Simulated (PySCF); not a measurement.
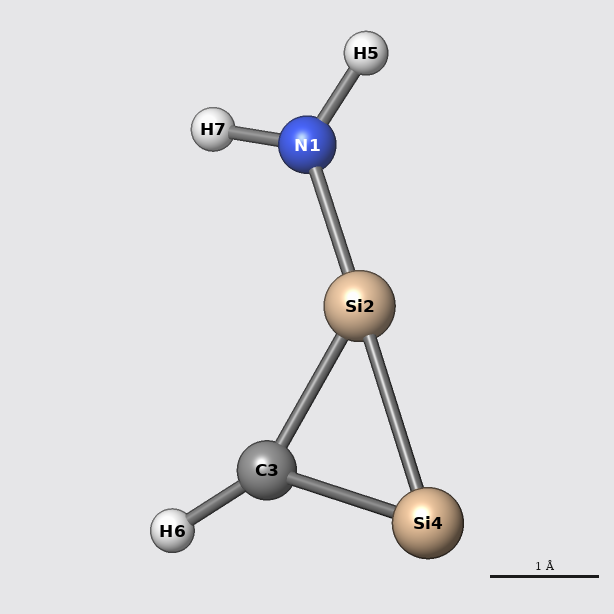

The computed structure is the end point of a PBE-D4/def2-SVP optimisation. No frequency run is at hand to confirm it as a minimum.

List the bonds and their lengths.

```json
{"bond": "N1–Si2", "length (Å)": "1.713"}
{"bond": "N1–H5", "length (Å)": "1.021"}
{"bond": "N1–H7", "length (Å)": "1.023"}
{"bond": "Si2–C3", "length (Å)": "1.763"}
{"bond": "Si2–Si4", "length (Å)": "2.291"}
{"bond": "C3–Si4", "length (Å)": "1.848"}
{"bond": "C3–H6", "length (Å)": "1.103"}
```

Cost: the run behind this (7 atoms in its input) took 61 s of wall time on 2 threads of virtual AMD Turin. The host was shared with other jobs.
